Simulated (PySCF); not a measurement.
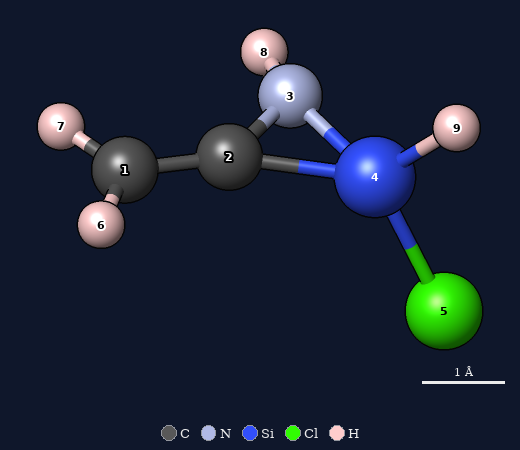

**Figure 1.** The structure (ball-and-stick view, seen at a tilt; atoms are numbered from 1 in the order of the input).

# Property calculation, with input and output: C₂H₄ClNSi

System: C₂H₄ClNSi.
Method: CCSD/6-31G**, RHF (PySCF 2.14.0).

The geometry comes from this level: PBE0-D4/def2-TZVP.

## Input (input.py)
```python
# C=C1N[SiH]1Cl
import numpy
from pyscf import gto, scf, cc, lo

molecule = gto.M(
    atom='''
C    1.494300   0.025300  -0.901400
C    0.410500  -0.015700  -0.140600
N   -0.518700  -0.991600   0.266000
Si  -0.986000   0.514300   0.868100
Cl  -2.578600   1.505600   0.077200
H    2.026300   0.956200  -1.039600
H    1.874500  -0.859200  -1.402600
H   -0.640800  -1.934400  -0.065200
H   -0.993100   0.753400   2.321100
''',
    basis='6-31g**',
    max_memory=1860,
    verbose=3,
)

calc0 = molecule.RHF()
calc0.conv_tol = 1e-10
calc0.kernel()
if not calc0.converged:
    calc0 = calc0.newton().run(calc0.mo_coeff, calc0.mo_occ)

mycc = cc.CCSD(calc0)
mycc.kernel()
e_final = mycc.e_tot
print(f'total energy: {e_final:.8f} hartree')
calc0.analyze()
quad = calc0.quad_moment()
occ = calc0.mo_coeff[:, calc0.mo_occ > 0]
iaos = lo.vec_lowdin(lo.iao.iao(molecule, occ), calc0.get_ovlp())
c = iaos.T @ calc0.get_ovlp() @ occ
pop_iao, q_iao = scf.hf.mulliken_pop(lo.iao.reference_mol(molecule), (c * calc0.mo_occ[calc0.mo_occ > 0]) @ c.T, numpy.eye(c.shape[0]), verbose=0)
print('IAO charges', numpy.round(q_iao, 4))
dm_corr = mycc.make_rdm1(ao_repr=True)
dip_corr = calc0.dip_moment(molecule, dm_corr)
```

Run as:
```bash
OMP_NUM_THREADS=1 python input.py
```

## Output
```
converged SCF energy = -880.898215281299
E(CCSD) = -881.6019095676172  E_corr = -0.7036942863178812
total energy: -881.60190957 hartree
**** MO energy ****
MO #1   energy= -104.821491733588  occ= 2
MO #2   energy= -68.8397899859737  occ= 2
MO #3   energy= -15.5704342667959  occ= 2
MO #4   energy= -11.2692747708976  occ= 2
MO #5   energy= -11.2042205880232  occ= 2
MO #6   energy= -10.5636575331804  occ= 2
MO #7   energy= -8.03175065646048  occ= 2
MO #8   energy= -8.02922101155126  occ= 2
MO #9   energy= -8.02907421418291  occ= 2
MO #10  energy= -6.19463640864107  occ= 2
MO #11  energy= -4.30208809862032  occ= 2
MO #12  energy= -4.3005054855966   occ= 2
MO #13  energy= -4.29978255664913  occ= 2
MO #14  energy= -1.22895630376234  occ= 2
MO #15  energy= -1.11236749127826  occ= 2
MO #16  energy= -0.982129643797042 occ= 2
MO #17  energy= -0.821401724071404 occ= 2
MO #18  energy= -0.696239500711705 occ= 2
MO #19  energy= -0.642302093198333 occ= 2
MO #20  energy= -0.591555739336966 occ= 2
MO #21  energy= -0.568440506487764 occ= 2
MO #22  energy= -0.527280333349706 occ= 2
MO #23  energy= -0.493888994993878 occ= 2
MO #24  energy= -0.487965417963139 occ= 2
MO #25  energy= -0.47108790604815  occ= 2
MO #26  energy= -0.415548337506729 occ= 2
MO #27  energy= -0.314769644996674 occ= 2
MO #28  energy= 0.119003981815376  occ= 0
MO #29  energy= 0.15171876654252   occ= 0
MO #30  energy= 0.186383730100891  occ= 0
MO #31  energy= 0.204624946273393  occ= 0
MO #32  energy= 0.256002273531386  occ= 0
MO #33  energy= 0.268648608115401  occ= 0
MO #34  energy= 0.279530840509582  occ= 0
MO #35  energy= 0.308355247133707  occ= 0
MO #36  energy= 0.334438348915754  occ= 0
MO #37  energy= 0.378896123329668  occ= 0
MO #38  energy= 0.411593318180189  occ= 0
MO #39  energy= 0.474317368693682  occ= 0
MO #40  energy= 0.511473084187191  occ= 0
MO #41  energy= 0.549349081982212  occ= 0
MO #42  energy= 0.567588060040622  occ= 0
MO #43  energy= 0.655089307404368  occ= 0
MO #44  energy= 0.682174401433951  occ= 0
MO #45  energy= 0.727588371765443  occ= 0
MO #46  energy= 0.755634678735684  occ= 0
MO #47  energy= 0.779031858903839  occ= 0
MO #48  energy= 0.808772803294869  occ= 0
MO #49  energy= 0.846347576655636  occ= 0
MO #50  energy= 0.861075265573771  occ= 0
MO #51  energy= 0.880359409987234  occ= 0
MO #52  energy= 0.946835865448688  occ= 0
MO #53  energy= 0.985015173041288  occ= 0
MO #54  energy= 0.997199988434062  occ= 0
MO #55  energy= 1.01151050345992   occ= 0
MO #56  energy= 1.04886573244813   occ= 0
MO #57  energy= 1.08324131832901   occ= 0
MO #58  energy= 1.12527395586917   occ= 0
MO #59  energy= 1.1351853529932    occ= 0
MO #60  energy= 1.155965849356     occ= 0
MO #61  energy= 1.17353617824355   occ= 0
MO #62  energy= 1.19338526401415   occ= 0
MO #63  energy= 1.22235962601072   occ= 0
MO #64  energy= 1.24584112511064   occ= 0
MO #65  energy= 1.29024711792196   occ= 0
MO #66  energy= 1.32070341270118   occ= 0
MO #67  energy= 1.42931558776593   occ= 0
MO #68  energy= 1.43694372383964   occ= 0
MO #69  energy= 1.54719069809418   occ= 0
MO #70  energy= 1.57002049228095   occ= 0
MO #71  energy= 1.64773773964744   occ= 0
MO #72  energy= 1.72434737855559   occ= 0
MO #73  energy= 1.73846747691661   occ= 0
MO #74  energy= 1.92605324089862   occ= 0
MO #75  energy= 1.99828961172338   occ= 0
MO #76  energy= 2.11104085451829   occ= 0
MO #77  energy= 2.1379065704169    occ= 0
MO #78  energy= 2.2180468265322    occ= 0
MO #79  energy= 2.33792171672108   occ= 0
MO #80  energy= 2.38972506816785   occ= 0
MO #81  energy= 2.39727424848362   occ= 0
MO #82  energy= 2.41983023505437   occ= 0
MO #83  energy= 2.44943023482836   occ= 0
MO #84  energy= 2.50187573669217   occ= 0
MO #85  energy= 2.58564622222389   occ= 0
MO #86  energy= 2.76249538148505   occ= 0
MO #87  energy= 2.79176281199508   occ= 0
MO #88  energy= 2.86932521950726   occ= 0
MO #89  energy= 2.92982869564004   occ= 0
MO #90  energy= 2.96159626919257   occ= 0
MO #91  energy= 3.00889943218125   occ= 0
MO #92  energy= 3.0755677856871    occ= 0
MO #93  energy= 3.10728176847403   occ= 0
MO #94  energy= 3.28143584037388   occ= 0
MO #95  energy= 3.40779772752211   occ= 0
MO #96  energy= 3.74350732177144   occ= 0
MO #97  energy= 3.89533827533716   occ= 0
MO #98  energy= 3.99686719566981   occ= 0
 ** Mulliken atomic charges  **
charge of    0C =     -0.32544
charge of    1C =     -0.09486
charge of    2N =     -0.59415
charge of    3Si =      0.97982
charge of    4Cl =     -0.30431
charge of    5H =      0.10799
charge of    6H =      0.09950
charge of    7H =      0.24235
charge of    8H =     -0.11090
Dipole moment(X, Y, Z, Debye): -0.03317, -0.99850,  0.99387
Traceless quadrupole moment (Debye*A):

IAO charges [-0.3943 -0.1241 -0.7107  1.1556 -0.332   0.142   0.1307  0.2802 -0.1475]
Dipole moment(X, Y, Z, Debye): -0.02967, -1.14520,  0.74030
```

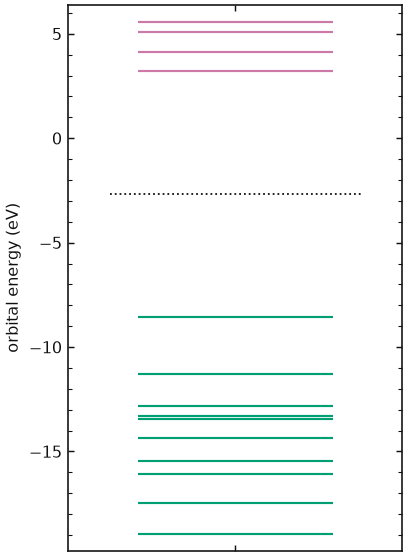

**Figure 2.** Orbital energies near the frontier (SCF reference); the dotted line parts filled from empty levels, and levels within 0.02 eV of each other stand side by side. Highest filled −8.57 eV, lowest empty 3.24 eV, 11.81 eV apart.

## Results in brief

```json
{"quantity": "outcome", "value": "converged"}
{"quantity": "total energy", "value": "−881.601910 hartree"}
{"quantity": "SCF energy", "value": "−880.898215 hartree"}
{"quantity": "correlation energy", "value": "−0.703694 hartree"}
{"quantity": "basis functions", "value": "98"}
{"quantity": "T1 diagnostic", "value": "0.009"}
{"quantity": "HOMO of the SCF reference", "value": "−8.57 eV"}
{"quantity": "LUMO of the SCF reference", "value": "3.24 eV"}
{"quantity": "hardware", "value": "1 thread of Arm Neoverse V2, 24 GiB of memory available, shared host"}
{"quantity": "wall time", "value": "4.1 min"}
{"quantity": "peak memory", "value": "1.1 GiB"}
```
